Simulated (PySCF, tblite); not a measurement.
# C3H7O radical: changes of charge

Aim: compute the changes of charge of C3H7O radical (`CC(C)[O]`).

Computed with tblite 0.8.0 and PySCF 2.14.0 and routines of our own; the level stands in each step. Atoms count from 0.

## 1. The system as given

11 atoms, charge 0, multiplicity 2; geometry from: start built from the parent or by distance geometry.

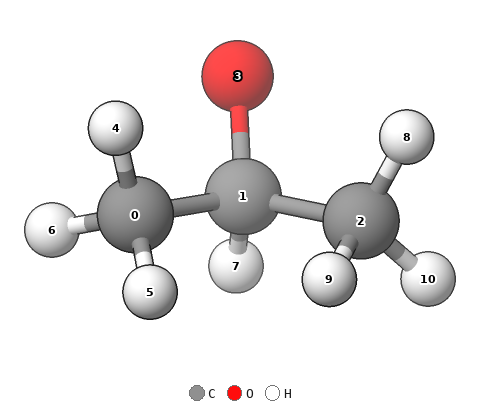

The starting geometry (carbon grey, oxygen red, hydrogen white).

## 2. Geometry optimisation with GFN2-xTB

Job settings and geometry (Å):

```
{"job": {"kind": "relax", "xc": "GFN2-xTB", "basis": "xTB"}, "charge": 0, "multiplicity": 2}
C     -1.120700    -0.476600     0.043500
C     -0.119300     0.650900    -0.025600
C      1.267300    -0.002700    -0.070100
O     -0.299800     1.463700     1.089200
H     -1.274600    -0.830600     1.101100
H     -0.832600    -1.326800    -0.579200
H     -2.100600    -0.045200    -0.280100
H     -0.289100     1.196400    -0.956200
H      1.778800    -0.045200     0.897100
H      1.080100    -1.039600    -0.448000
H      1.921400     0.461300    -0.823600
```

On the command line:

```
$ OMP_NUM_THREADS=1 python redox_run.py task.json out
```

One launch serves the whole session: the jobs run in the order shown.

Output:

```text
step      E/eV     max force
  0    -379.44309    2.857
  1    -379.67463    0.738
  2    -379.70724    0.637
  3    -379.73319    0.522
  4    -379.76065    0.782
  5    -379.78961    0.900
  6    -379.81751    0.564
  7    -379.82801    0.320
  8    -379.83996    0.236
  9    -379.84504    0.316
 10    -379.85150    0.299
 11    -379.85669    0.174
 12    -379.86098    0.163
 13    -379.86463    0.184
 14    -379.86847    0.222
 15    -379.87154    0.162
 16    -379.87379    0.144
 17    -379.87573    0.125
 18    -379.87790    0.170
 19    -379.88022    0.197
 20    -379.88239    0.147
 21    -379.88450    0.138
 22    -379.88710    0.170
 23    -379.89037    0.193
 24    -379.89349    0.154
 25    -379.89599    0.149
 26    -379.89871    0.192
 27    -379.90330    0.238
 28    -379.91076    0.307
 29    -379.91893    0.335
 30    -379.92608    0.259
 31    -379.93073    0.201
 32    -379.93212    0.389
 33    -379.93617    0.180
 34    -379.93878    0.099
 35    -379.94092    0.066
 36    -379.94155    0.067
 37    -379.94204    0.060
 38    -379.94258    0.060
 39    -379.94295    0.056
 40    -379.94323    0.042
 41    -379.94350    0.040
 42    -379.94378    0.043
 43    -379.94404    0.042
 44    -379.94423    0.031
 45    -379.94438    0.040
 46    -379.94460    0.046
 47    -379.94502    0.054
 48    -379.94574    0.066
 49    -379.94661    0.093
 50    -379.94741    0.093
 51    -379.94814    0.064
 52    -379.94877    0.077
 53    -379.94970    0.104
 54    -379.95078    0.100
 55    -379.95169    0.078
 56    -379.95240    0.069
 57    -379.95283    0.082
 58    -379.95322    0.043
 59    -379.95342    0.073
 60    -379.95371    0.048
 61    -379.95387    0.029
 62    -379.95400    0.021
 63    -379.95404    0.020
 64    -379.95411    0.017
 65    -379.95414    0.014
 66    -379.95416    0.008
```

Relaxation path: (not every step is listed)

```tsv
step	energy from step 0 (eV)	largest force (eV/Å)
0	0.0000	2.8575
1	-0.2315	0.7384
2	-0.2642	0.6373
3	-0.2901	0.5223
4	-0.3176	0.7817
5	-0.3465	0.9004
6	-0.3744	0.5636
7	-0.3849	0.3199
8	-0.3969	0.2363
13	-0.4215	0.1840
18	-0.4348	0.1702
23	-0.4473	0.1934
28	-0.4677	0.3069
33	-0.4931	0.1802
38	-0.4995	0.0596
43	-0.5009	0.0420
48	-0.5027	0.0660
53	-0.5066	0.1043
58	-0.5101	0.0433
61	-0.5108	0.0290
62	-0.5109	0.0214
63	-0.5110	0.0202
64	-0.5110	0.0166
65	-0.5111	0.0137
66	-0.5111	0.0084
```

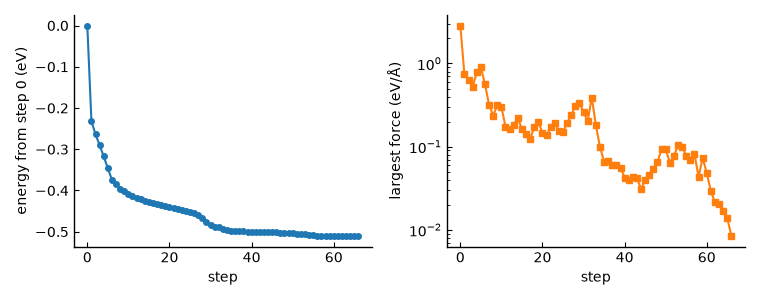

Energy and largest force along the relaxation.

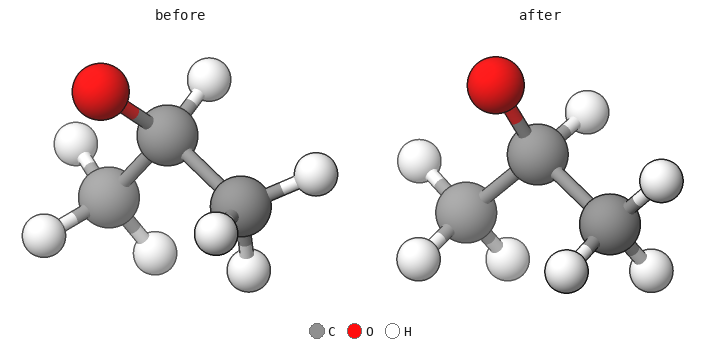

The geometry before (left) and after (right).

Close pairs (by a distance rule), those that changed most:

```tsv
bond	before (Å)	after (Å)	change (Å)
C1–O3	1.391	1.311	-0.080
C0–H4	1.126	1.087	-0.038
C0–C1	1.510	1.546	+0.037
C2–H9	1.119	1.086	-0.033
C1–H7	1.092	1.125	+0.033
C0–H6	1.118	1.087	-0.032
C2–H10	1.100	1.087	-0.014
C1–C2	1.534	1.546	+0.012
```

The end geometry stands in the next job.

## 3. Vibrational analysis with GFN2-xTB

Job settings and geometry (Å):

```
{"job": {"kind": "ir", "xc": "GFN2-xTB", "basis": "xTB"}, "charge": 0, "multiplicity": 2}
C     -1.209550    -0.474513     0.142144
C     -0.109850     0.590209    -0.077748
C      1.307749    -0.026746    -0.069019
O     -0.246012     1.688330     0.625622
H     -1.090760    -0.888810     1.140507
H     -1.126009    -1.271547    -0.590571
H     -2.192735    -0.016726     0.076469
H     -0.259803     0.919545    -1.142949
H      1.499561    -0.430955     0.922172
H      1.387759    -0.822533    -0.803803
H      2.050499     0.739087    -0.274750
```

Output:

```text
mode    cm-1     km/mol
  1     152.1      0.00
  2     199.7      1.10
  3     345.5      1.03
  4     421.6      2.75
  5     463.8      7.28
  6     784.1    126.43
  7     820.5      0.09
  8     928.5     15.01
  9     950.3      7.20
 10     988.9      4.64
 11    1079.7      5.43
 12    1094.8     67.93
 13    1105.0     22.93
 14    1285.2     73.48
 15    1357.5      0.81
 16    1379.7      1.79
 17    1459.2      7.50
 18    1470.4      0.80
 19    1471.4      3.01
 20    1482.2     10.26
 21    2521.9      0.10
 22    3035.4      0.20
 23    3039.8     16.47
 24    3044.7      6.04
 25    3048.2     22.57
 26    3054.0     14.60
 27    3055.8     30.10
ZPE 239.490  H(298)-E 256.032  G(298)-E 165.615 kJ/mol  S 303.26 J/(mol K)
```

Which atoms move in the most intense modes:

```tsv
cm⁻¹	km/mol	atoms
784	126.4	H7 56 %, C1 31 %
928	15.0	H8 23 %, H4 22 %, H10 16 %, H6 16 %
1095	67.9	C1 28 %, H7 25 %, C2 11 %, C0 11 %
1105	22.9	H7 38 %, C1 13 %
1285	73.5	C1 53 %, O3 29 %
3040	16.5	H4 53 %, H8 39 %
3048	22.6	H5 52 %, H6 19 %, H9 15 %
3056	30.1	H6 33 %, H10 32 %, H5 15 %, H9 10 %
```

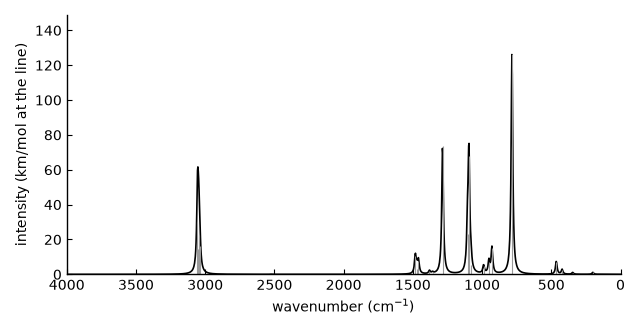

The infrared spectrum from these modes, unscaled. Lines are broadened to a width of 14 cm⁻¹ (Lorentzian).

## 4. Geometry optimisation at PBE0-D3(BJ)/ma-def2-SVP

The job, as its differences from that of step 3:

```diff
@@ -1,2 +1,2 @@
-{"job": {"kind": "ir", "xc": "GFN2-xTB", "basis": "xTB"}, "charge": 0, "multiplicity": 2}
+{"job": {"xc": "PBE0", "basis": "ma-def2-SVP", "d3": "d3bj", "grid": 1, "kind": "geom"}, "charge": 0, "multiplicity": 2}
 C     -1.209550    -0.474513     0.142144
```

Output:

```text
step   0  E = -193.32794886  max force = 0.035437
step   1  E = -193.33072123  max force = 0.006009
step   2  E = -193.33085465  max force = 0.000582
step   3  E = -193.33086152  max force = 0.000765
step   4  E = -193.33086682  max force = 0.000276
optimisation converged
```

Wall time 23 s (1 thread of Arm Neoverse V2, shared host).

Relaxation path:

```tsv
step	energy from step 0 (eV)	largest force component (eV/Å)
0	0.0000	1.8222
1	-0.0754	0.3090
2	-0.0791	0.0299
3	-0.0793	0.0393
4	-0.0794	0.0142
```

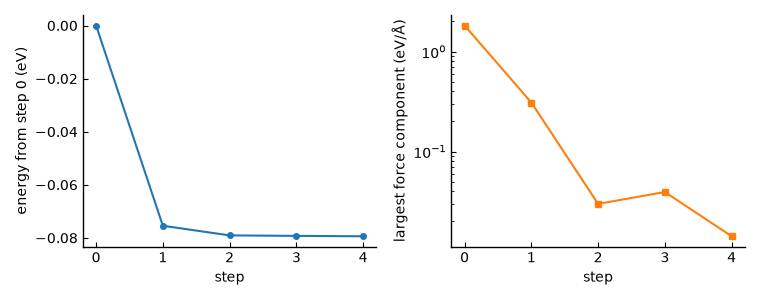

Energy and largest force along the relaxation.

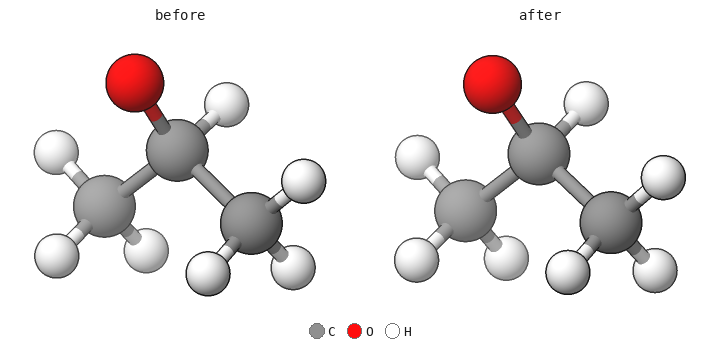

Before and after, at one scale.

Close pairs (by a distance rule), those that changed most:

```tsv
bond	before (Å)	after (Å)	change (Å)
C1–O3	1.311	1.359	+0.048
C0–C1	1.546	1.528	-0.019
C1–C2	1.546	1.528	-0.018
C0–H5	1.086	1.100	+0.014
C2–H9	1.086	1.100	+0.014
C0–H4	1.087	1.101	+0.013
C2–H8	1.087	1.101	+0.013
C2–H10	1.087	1.099	+0.012
```

The end geometry stands in the next job.

```tsv
at the end point	value
point group (found at 0.08 Å tolerance)	Cs
rotational constants (GHz, main isotopes)	9.282, 8.104, 4.877
dipole moment (D)	2.28
⟨S²⟩	0.754
```

## 5. Harmonic vibrations (C3H7O radical): PBE0-D3(BJ)/ma-def2-SVP

Job settings and geometry (Å):

```
{"job": {"xc": "PBE0", "basis": "ma-def2-SVP", "d3": "d3bj", "grid": 2, "kind": "hessian"}, "charge": 0, "multiplicity": 2}
C     -1.194092    -0.504330     0.139313
C     -0.123797     0.554475    -0.119312
C      1.304216     0.015209    -0.058427
O     -0.300172     1.681564     0.619680
H     -1.082355    -0.910294     1.156516
H     -1.108077    -1.338703    -0.572269
H     -2.197748    -0.065354     0.052566
H     -0.287889     0.951027    -1.157222
H      1.517691    -0.368683     0.951061
H      1.448123    -0.808252    -0.773403
H      2.027259     0.811503    -0.283698
```

Output:

```text
coarse grid: 8688 points
cycle   1  E = -193.1740545927  dE =  2.254e-01  |g| = 4.565e-01  |ddm| = 2.227e+00
cycle   2  E = -192.9912908788  dE =  1.828e-01  |g| = 8.415e-01  |ddm| = 1.594e+00
cycle   3  E = -193.2912872608  dE = -3.000e-01  |g| = 8.213e-02  |ddm| = 1.171e+00
cycle   4  E = -193.2944205733  dE = -3.133e-03  |g| = 6.203e-02  |ddm| = 1.265e-01
cycle   5  E = -193.2964527706  dE = -2.032e-03  |g| = 1.135e-02  |ddm| = 7.789e-02
cycle   6  E = -193.2965979223  dE = -1.452e-04  |g| = 2.532e-03  |ddm| = 2.831e-02
cycle   7  E = -193.2966030552  dE = -5.133e-06  |g| = 1.192e-03  |ddm| = 5.683e-03
final grid: 82440 points
cycle   8  E = -193.3308690568  dE = -1.680e-05  |g| = 5.717e-03  |ddm| = 2.144e-02
cycle   9  E = -193.3308535664  dE =  1.549e-05  |g| = 8.365e-03  |ddm| = 1.181e-02
cycle  10  E = -193.3308840515  dE = -3.049e-05  |g| = 5.988e-04  |ddm| = 7.531e-03
cycle  11  E = -193.3308842281  dE = -1.766e-07  |g| = 1.429e-04  |ddm| = 6.367e-04
cycle  12  E = -193.3308842448  dE = -1.677e-08  |g| = 4.936e-05  |ddm| = 2.398e-04
cycle  13  E = -193.3308842479  dE = -3.027e-09  |g| = 1.323e-05  |ddm| = 1.276e-04
cycle  14  E = -193.3308842484  dE = -5.186e-10  |g| = 6.918e-06  |ddm| = 4.853e-05
cycle  15  E = -193.3308842487  dE = -2.917e-10  |g| = 5.827e-06  |ddm| = 3.408e-05
cycle  16  E = -193.3308842490  dE = -3.072e-10  |g| = 5.455e-06  |ddm| = 3.934e-05
cycle  17  E = -193.3308842493  dE = -3.297e-10  |g| = 4.788e-06  |ddm| = 4.599e-05
cycle  18  E = -193.3308842503  dE = -9.630e-10  |g| = 3.409e-06  |ddm| = 1.709e-04
cycle  19  E = -193.3308842508  dE = -5.563e-10  |g| = 2.520e-06  |ddm| = 1.735e-04
cycle  20  E = -193.3308842510  dE = -1.390e-10  |g| = 5.495e-07  |ddm| = 1.248e-04
cycle  21  E = -193.3308842510  dE = -4.150e-12  |g| = 2.351e-07  |ddm| = 1.343e-05
converged SCF energy = -193.3308842510

mode    cm-1
  1     196.6
  2     241.3
  3     362.7
  4     413.5
  5     456.1
  6     832.2
  7     887.9
  8     913.6
  9    1002.1
 10    1038.4
 11    1131.4
 12    1144.0
 13    1194.7
 14    1263.7
 15    1362.9
 16    1385.4
 17    1448.9
 18    1455.6
 19    1465.3
 20    1475.2
 21    2858.1
 22    3060.8
 23    3065.3
 24    3159.6
 25    3163.5
 26    3176.7
 27    3177.6
ZPE 247.225  H(298)-E 263.248  G(298)-E 174.027 kJ/mol  S 299.25 J/(mol K)
```

Run time: 4 min. Hardware: 1 thread of Arm Neoverse V2, shared host; peak memory 1.7 GiB.

Zero-point energy 247.22 kJ/mol (xTB gave 239.49).

## 6. Single point (C₃H₇O radical): wB97X-D3(BJ)/ma-def2-TZVP

Geometry: PBE0-D3(BJ)/ma-def2-SVP.

The job, as its differences from that of step 5:

```diff
@@ -1,2 +1,2 @@
-{"job": {"xc": "PBE0", "basis": "ma-def2-SVP", "d3": "d3bj", "grid": 2, "kind": "hessian"}, "charge": 0, "multiplicity": 2}
+{"job": {"kind": "sp", "xc": "wB97X", "basis": "ma-def2-TZVP", "d3": "d3bj", "grid": 2}, "charge": 0, "multiplicity": 2}
 C     -1.194092    -0.504330     0.139313
```

Output:

```text
coarse grid: 8688 points
cycle   1  E = -193.6713157559  dE =  4.129e-01  |g| = 5.656e-01  |ddm| = 1.488e+00
cycle   2  E = -193.5898667340  dE =  8.145e-02  |g| = 8.237e-01  |ddm| = 9.514e-01
cycle   3  E = -193.8386081981  dE = -2.487e-01  |g| = 8.157e-02  |ddm| = 5.753e-01
cycle   4  E = -193.8464044880  dE = -7.796e-03  |g| = 4.034e-02  |ddm| = 1.187e-01
cycle   5  E = -193.8490386345  dE = -2.634e-03  |g| = 1.735e-02  |ddm| = 6.667e-02
cycle   6  E = -193.8498698533  dE = -8.312e-04  |g| = 4.956e-03  |ddm| = 4.669e-02
cycle   7  E = -193.8499395249  dE = -6.967e-05  |g| = 1.562e-03  |ddm| = 1.569e-02
cycle   8  E = -193.8499439335  dE = -4.409e-06  |g| = 5.897e-04  |ddm| = 4.195e-03
final grid: 82440 points
cycle   9  E = -193.8431177764  dE = -3.842e-05  |g| = 3.193e-03  |ddm| = 2.359e-02
cycle  10  E = -193.8431182465  dE = -4.701e-07  |g| = 3.121e-03  |ddm| = 3.427e-03
cycle  11  E = -193.8431216345  dE = -3.388e-06  |g| = 2.359e-04  |ddm| = 1.619e-03
cycle  12  E = -193.8431216925  dE = -5.805e-08  |g| = 1.255e-04  |ddm| = 3.651e-04
cycle  13  E = -193.8431217106  dE = -1.811e-08  |g| = 5.976e-05  |ddm| = 1.407e-04
cycle  14  E = -193.8431217235  dE = -1.287e-08  |g| = 2.515e-05  |ddm| = 1.729e-04
cycle  15  E = -193.8431217260  dE = -2.533e-09  |g| = 1.064e-05  |ddm| = 7.597e-05
converged SCF energy = -193.8431217260
```

Run time: 13 s. Hardware: 1 thread of Arm Neoverse V2, shared host; peak memory 0.61 GiB.

## 7. Single point (C₃H₇O−): wB97X-D3(BJ)/ma-def2-TZVP

Geometry: PBE0-D3(BJ)/ma-def2-SVP, that of another charge or spin state.

The job, as its differences from that of step 6:

```diff
@@ -1,2 +1,2 @@
-{"job": {"kind": "sp", "xc": "wB97X", "basis": "ma-def2-TZVP", "d3": "d3bj", "grid": 2}, "charge": 0, "multiplicity": 2}
+{"job": {"kind": "sp", "xc": "wB97X", "basis": "ma-def2-TZVP", "d3": "d3bj", "grid": 2}, "charge": -1, "multiplicity": 1}
 C     -1.194092    -0.504330     0.139313
```

Output:

```text
coarse grid: 8688 points
cycle   1  E = -193.6823831623  dE =  4.018e-01  |g| = 1.001e+00  |ddm| = 2.110e+00
cycle   2  E = -189.5408971741  dE =  4.141e+00  |g| = 2.970e+00  |ddm| = 5.160e+02
cycle   3  E = -193.8335398048  dE = -4.293e+00  |g| = 4.933e-01  |ddm| = 5.160e+02
cycle   4  E = -193.8881135269  dE = -5.457e-02  |g| = 2.556e-01  |ddm| = 5.224e-01
cycle   5  E = -193.9029267602  dE = -1.481e-02  |g| = 3.770e-02  |ddm| = 6.842e-01
cycle   6  E = -193.9034626069  dE = -5.358e-04  |g| = 1.334e-02  |ddm| = 6.141e-01
cycle   7  E = -193.9035092303  dE = -4.662e-05  |g| = 7.589e-03  |ddm| = 2.669e-01
cycle   8  E = -193.9035214854  dE = -1.226e-05  |g| = 3.109e-03  |ddm| = 1.337e-01
cycle   9  E = -193.9035242566  dE = -2.771e-06  |g| = 1.064e-03  |ddm| = 9.180e-02
final grid: 82440 points
cycle  10  E = -193.8969509576  dE = -3.678e-05  |g| = 6.533e-03  |ddm| = 4.095e-02
cycle  11  E = -193.8969460730  dE =  4.885e-06  |g| = 8.514e-03  |ddm| = 3.367e-02
cycle  12  E = -193.8969581755  dE = -1.210e-05  |g| = 4.626e-04  |ddm| = 1.558e-02
cycle  13  E = -193.8969582203  dE = -4.482e-08  |g| = 2.090e-04  |ddm| = 4.158e-03
cycle  14  E = -193.8969582338  dE = -1.344e-08  |g| = 3.511e-05  |ddm| = 1.170e-03
cycle  15  E = -193.8969582347  dE = -9.861e-10  |g| = 1.498e-05  |ddm| = 1.198e-03
converged SCF energy = -193.8969582347
```

Wall time 6.4 s (1 thread of Arm Neoverse V2, shared host); peak memory 0.61 GiB.

## 8. Optimising the geometry with GFN2-xTB

This step treats C3H7O−, `CC(C)[O-]`.

Job settings and geometry (Å):

```
{"job": {"kind": "relax", "xc": "GFN2-xTB", "basis": "xTB"}, "charge": -1, "multiplicity": 1}
C     -1.177800    -0.510400     0.134000
C     -0.134500     0.563100    -0.142300
C      1.321700     0.007600    -0.055200
O     -0.302700     1.696200     0.599100
H     -1.085600    -0.914100     1.167900
H     -1.119100    -1.340400    -0.581000
H     -2.197300    -0.059500     0.041600
H     -0.276400     0.960000    -1.152200
H      1.526700    -0.375500     0.949800
H      1.438800    -0.810900    -0.768100
H      2.020300     0.807500    -0.290600
```

Output:

```text
step      E/eV     max force
  0    -386.31718    3.008
  1    -386.48544    1.386
  2    -386.57228    0.960
  3    -386.59497    0.459
  4    -386.60391    0.183
  5    -386.60674    0.163
  6    -386.60918    0.139
  7    -386.61086    0.133
  8    -386.61197    0.086
  9    -386.61288    0.107
 10    -386.61386    0.115
 11    -386.61480    0.128
 12    -386.61581    0.090
 13    -386.61697    0.104
 14    -386.61810    0.105
 15    -386.61885    0.073
 16    -386.61919    0.042
 17    -386.61934    0.039
 18    -386.61945    0.029
 19    -386.61951    0.020
 20    -386.61953    0.012
 21    -386.61955    0.014
 22    -386.61957    0.013
 23    -386.61959    0.014
 24    -386.61960    0.007
```

Along the way:

```tsv
step	energy from step 0 (eV)	largest force (eV/Å)
0	0.0000	3.0080
1	-0.1683	1.3864
2	-0.2551	0.9599
3	-0.2778	0.4590
4	-0.2867	0.1828
5	-0.2896	0.1631
6	-0.2920	0.1388
7	-0.2937	0.1328
8	-0.2948	0.0861
9	-0.2957	0.1069
10	-0.2967	0.1153
11	-0.2976	0.1280
12	-0.2986	0.0902
13	-0.2998	0.1038
14	-0.3009	0.1054
15	-0.3017	0.0729
16	-0.3020	0.0421
17	-0.3022	0.0393
18	-0.3023	0.0289
19	-0.3023	0.0197
20	-0.3023	0.0116
21	-0.3024	0.0136
22	-0.3024	0.0135
23	-0.3024	0.0138
24	-0.3024	0.0068
```

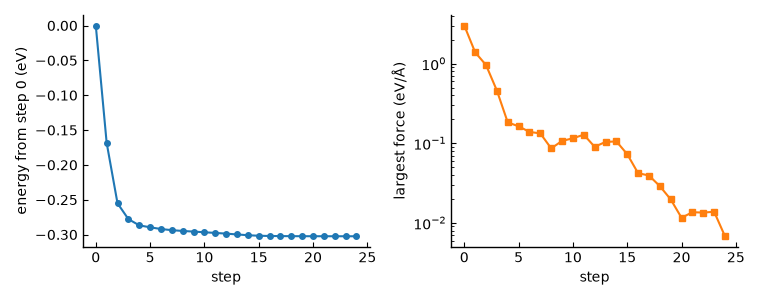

Energy and force, step by step.

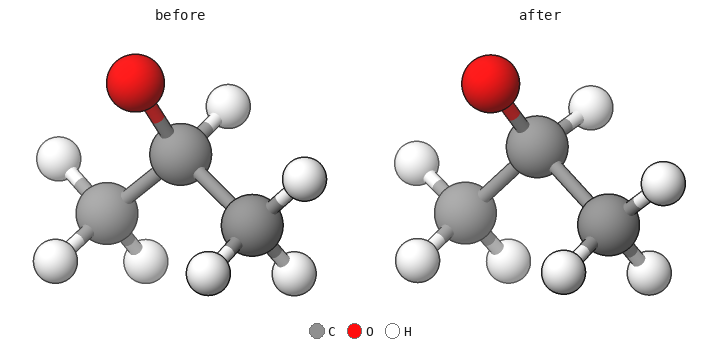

The geometry before (left) and after (right).

Distances of close pairs at the start and the end, largest changes first:

```tsv
bond	before (Å)	after (Å)	change (Å)
C1–H7	1.094	1.164	+0.070
C1–O3	1.365	1.299	-0.065
C0–C1	1.522	1.582	+0.060
C0–H6	1.119	1.089	-0.029
C0–H4	1.114	1.090	-0.024
C1–C2	1.561	1.582	+0.021
C2–H8	1.095	1.090	-0.005
C0–H5	1.097	1.094	-0.004
```

The next job starts from the end point, and lists it.

## 9. Harmonic vibrations with GFN2-xTB

Job settings and geometry (Å):

```
{"job": {"kind": "ir", "xc": "GFN2-xTB", "basis": "xTB"}, "charge": -1, "multiplicity": 1}
C     -1.172206    -0.503274     0.136994
C     -0.145235     0.673268    -0.114032
C      1.286366     0.002872    -0.055522
O     -0.295435     1.702867     0.664219
H     -1.037076    -0.895497     1.144839
H     -1.041678    -1.314891    -0.584120
H     -2.187259    -0.116459     0.055011
H     -0.283726     0.915475    -1.244048
H      1.469379    -0.374810     0.950241
H      1.377917    -0.819604    -0.770207
H      2.042961     0.753556    -0.280499
```

Output:

```text
mode    cm-1     km/mol
  1     177.1      0.05
  2     222.2      1.43
  3     357.9      3.81
  4     418.0      6.92
  5     498.6      2.38
  6     759.1     28.11
  7     806.3     43.50
  8     872.8      5.11
  9     987.9     10.64
 10    1017.9     69.56
 11    1085.8     73.69
 12    1255.2    397.83
 13    1296.0     98.37
 14    1335.5      0.08
 15    1350.1     16.30
 16    1376.9    140.17
 17    1499.4      2.76
 18    1506.5      7.37
 19    1514.9      0.38
 20    1525.6      6.19
 21    2083.1    630.90
 22    2918.4      0.19
 23    2932.0    315.82
 24    2981.7     11.43
 25    2990.5    211.02
 26    2999.2    132.86
 27    3002.0     24.11
ZPE 237.882  H(298)-E 254.078  G(298)-E 166.133 kJ/mol  S 294.97 J/(mol K)
```

Which atoms move in the most intense modes:

```tsv
cm⁻¹	km/mol	atoms
1086	73.7	C1 31 %, H4 14 %, H8 14 %
1255	397.8	C1 52 %, O3 35 %
1296	98.4	H7 74 %, C1 11 %
1377	140.2	H7 77 %, C1 10 %
2083	630.9	H7 95 %
2932	315.8	H9 48 %, H5 45 %
2990	211.0	H8 43 %, H4 37 %
2999	132.9	H6 46 %, H10 35 %
```

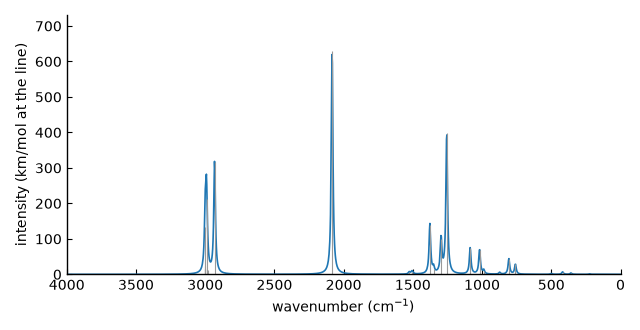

The infrared spectrum from these modes, unscaled. Lines are broadened to a width of 14 cm⁻¹ (Lorentzian).

[end of part 1 of 2]
